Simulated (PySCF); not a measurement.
# Run report: C$_{5}$H$_{4}$FNO, excited-state calculation

C$_{5}$H$_{4}$FNO, computed with TDDFT LDA/pcSseg-0, vertical, gas phase, core orbitals frozen in the response (PySCF 2.14.0).

The geometry comes from this level: GFN2-xTB. It belongs to a series of runs on one base structure; here: LDA/pcSseg-0; 25 states; aux def2-universal-jkfit.

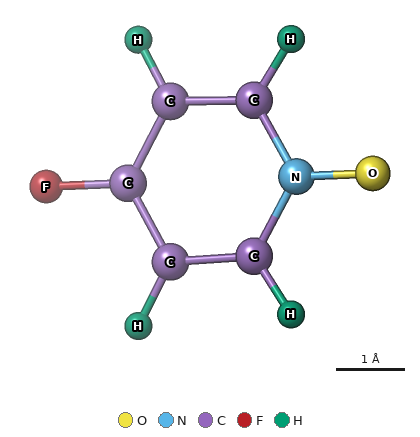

Figure 1. The structure (ball-and-stick view, seen at a tilt).

The input:
```
{"job": {"kind": "uv", "xc": "LDA", "basis": "pcSseg-0", "nstates": 25, "ntriplets": 2, "tda": false, "scf": {"aux": "def2-universal-jkfit"}}, "charge": 0, "multiplicity": 1}
O      2.624385     0.102054    -0.020193
N      1.374258     0.053205    -0.011294
C      0.635599     1.190760     0.001642
C     -0.737877     1.171231     0.010608
C     -1.386699    -0.053993     0.005851
F     -2.728162    -0.105578     0.013880
C     -0.644964    -1.225212    -0.006203
C      0.725956    -1.138283    -0.013754
H      1.206091     2.106337     0.003462
H     -1.299369     2.091017     0.020731
H     -1.134003    -2.185568    -0.008571
H      1.365983    -2.006657    -0.022187
```

The first line tells a small driver script what to run in PySCF; the rest is the geometry in Å.

Machine: 1 CPU thread, shared host.

Command:
```bash
OMP_NUM_THREADS=1 python <driver script> task.json out
```

The program's output:
```
final grid: 111336 points
cycle   1  E = -418.2200883147  dE =  1.507e+00  |g| = 9.654e-01  |ddm| = 4.147e+00
cycle   2  E = -413.7553428492  dE =  4.465e+00  |g| = 3.140e+00  |ddm| = 4.752e+00
cycle   3  E = -418.0116371856  dE = -4.256e+00  |g| = 1.200e+00  |ddm| = 4.521e+00
cycle   4  E = -418.3342876048  dE = -3.227e-01  |g| = 5.466e-01  |ddm| = 9.933e-01
cycle   5  E = -418.3222234875  dE =  1.206e-02  |g| = 5.616e-01  |ddm| = 5.208e-01
cycle   6  E = -418.4092141409  dE = -8.699e-02  |g| = 1.857e-01  |ddm| = 6.666e-01
cycle   7  E = -418.4149419127  dE = -5.728e-03  |g| = 6.949e-02  |ddm| = 2.549e-01
cycle   8  E = -418.4154713349  dE = -5.294e-04  |g| = 5.296e-02  |ddm| = 1.029e-01
cycle   9  E = -418.4160684190  dE = -5.971e-04  |g| = 2.516e-02  |ddm| = 4.009e-02
cycle  10  E = -418.4162446927  dE = -1.763e-04  |g| = 4.385e-03  |ddm| = 3.532e-02
cycle  11  E = -418.4162473330  dE = -2.640e-06  |g| = 2.285e-03  |ddm| = 6.140e-03
cycle  12  E = -418.4162481240  dE = -7.911e-07  |g| = 1.209e-03  |ddm| = 2.932e-03
cycle  13  E = -418.4162484076  dE = -2.836e-07  |g| = 2.877e-05  |ddm| = 1.137e-03
cycle  14  E = -418.4162484078  dE = -1.723e-10  |g| = 1.418e-05  |ddm| = 5.673e-05
converged SCF energy = -418.4162484078

Static polarisability (au): isotropic 57.423, principal 24.476 63.725 84.066

Singlet excitations
state   eV       nm        f      main configurations
  1   3.4409    360.3   0.00012   H-1->L 1.00
  2   3.6422    340.4   0.03158   H->L 0.95
  3   3.7535    330.3   0.00000   H-1->L+1 1.00
  4   5.2898    234.4   0.21577   H->L+1 0.90
  5   6.2207    199.3   0.00103   H->L+2 1.00
  6   6.4259    192.9   0.00280   H-1->L+2 0.93
  7   6.4346    192.7   0.06711   H-2->L+1 0.62, H-3->L 0.27
  8   6.8570    180.8   0.00467   H-3->L+1 0.59, H->L+3 0.41
  9   6.9579    178.2   0.00025   H-4->L 1.00
 10   7.0362    176.2   0.28928   H-2->L 0.76
 11   7.0578    175.7   0.16541   H-3->L 0.65, H-2->L+1 0.26
 12   7.0755    175.2   0.00000   H-4->L+1 1.00
 13   7.2487    171.0   0.00000   H->L+4 0.99
 14   7.2897    170.1   0.00000   H-1->L+3 0.99
 15   7.5119    165.1   0.03747   H-1->L+4 0.99
 16   8.1285    152.5   0.00188   H->L+5 0.98
 17   8.3055    149.3   0.15704   H->L+3 0.47, H-3->L+1 0.32, H-2->L 0.13
 18   8.3498    148.5   0.03631   H-1->L+5 0.98
 19   8.3553    148.4   0.00002   H-5->L 0.99
 20   8.5689    144.7   0.00962   H->L+6 0.72, H-6->L 0.25
 21   8.6147    143.9   0.00000   H-2->L+2 0.98
 22   8.6755    142.9   0.00555   H-6->L 0.73, H->L+6 0.25
 23   8.7094    142.4   0.00000   H-6->L+1 0.98
 24   8.7623    141.5   0.02456   H-1->L+6 0.99
 25   8.8342    140.3   0.00717   H-5->L+1 0.95

Triplet excitations (Tamm-Dancoff, eV): 2.8094 2.9759
```

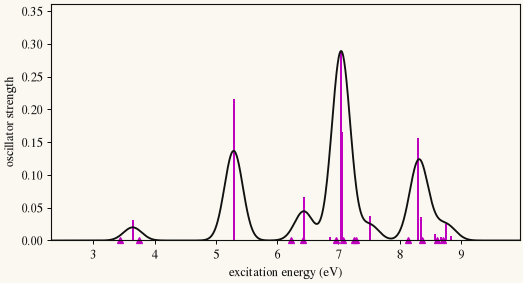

Figure 2. Computed excitations as sticks (degenerate states added up, dark ones marked on the axis), with a Gaussian envelope of 0.35 eV full width at half maximum, scaled to the tallest. Of the 25 states the lowest lies at 3.44 eV (f = 0.000); the strongest line is at 7.04 eV, or 176 nm (f = 0.289).

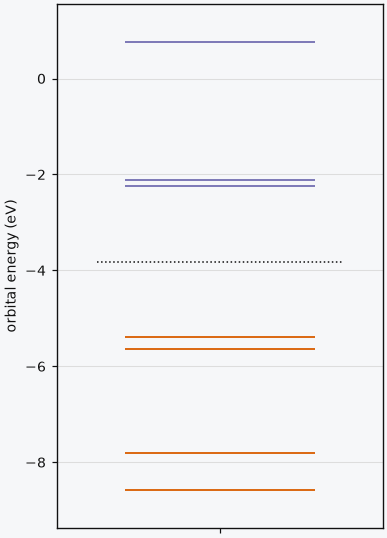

Figure 3. Orbital energies near the frontier; the dotted line parts filled from empty levels, and levels within 0.02 eV of each other stand side by side. Highest filled −5.40 eV, lowest empty −2.25 eV, 3.15 eV apart.

Summary:

| quantity | value |
| --- | --- |
| outcome | converged |
| total energy | −418.416248 hartree |
| HOMO | −5.40 eV |
| LUMO | −2.25 eV |
| dipole moment | 2.16 D |
| mean polarisability | 57.42 a.u. |
| lowest singlet excitation | 3.44 eV |
| wall time | 18 s |
| peak memory | 0.81 GiB |

Settings chosen away from the usual ones: LDA/pcSseg-0; 25 states; aux def2-universal-jkfit.
